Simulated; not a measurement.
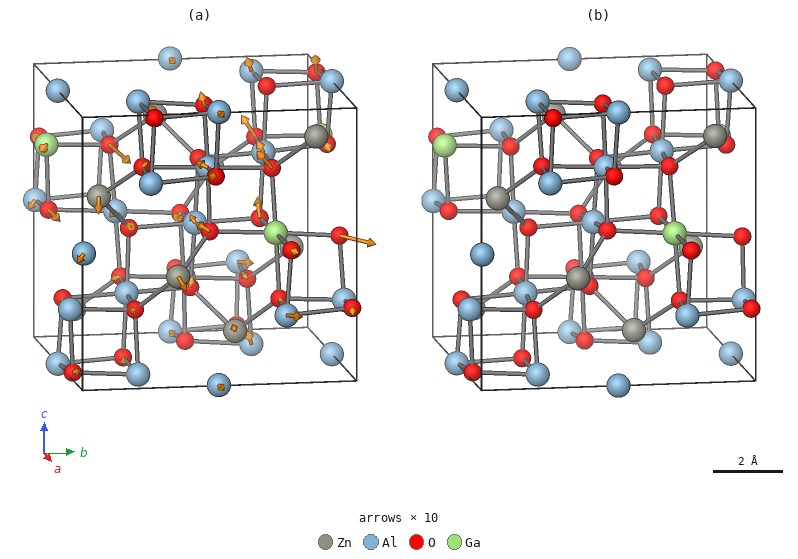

The structure of crystalline Zn₈Al₁₄O₃₂Ga₂ (a generated structure) before (left) and after (right) a relaxation, at one scale. The orange arrows give the displacements, 10 times their true length.

The picture is a ball-and-stick view of the cell of the calculation, seen slightly off an axis.

Level of theory: DFT, PBEsol, PAW, plane waves. Set-up: plane-wave cutoff 420 eV; k-point mesh 1 × 1 × 1; mesh shifted by (0.25, 0.25, 0.25); no spin polarisation; cell relaxed at fixed shape; force threshold 0.03 eV/Å; at most 80 steps.

**Describe what moved and what it gained.**

The atom that moves furthest is an O atom (0.11 Å roughly along [1 3 −1]). Largest moves by element: O 0.11 Å, Al 0.06 Å, Zn 0.06 Å, Ga 0.05 Å. The cell stays as it was. Some distances before and after: Ga–O 1.877 → 1.986 Å, Ga–O 1.903 → 1.986 Å, Al–O 1.990 → 1.916 Å, O–Zn 2.016 → 1.950 Å. Among the angles between lasting bonds that change: Zn–O–Ga 123.1° → 117.9°, Zn–O–Al 116.9° → 121.7°, Zn–O–Al 118.0° → 122.3°. The space group (tolerance 0.01 Å) goes from P1 (No. 1) to C222_1 (No. 20). Over 5 geometry steps the energy falls by 0.871 eV per cell of the calculation. Largest force component: 2 eV/Å at the start, 0.012 eV/Å at the end. The pressure goes from 0.72 to 0.02 GPa. Cost: 21 s on 1 × NVIDIA H100 80GB HBM3 with 2 threads of AMD EPYC 7R13 Processor, peak memory 1.3 GiB.
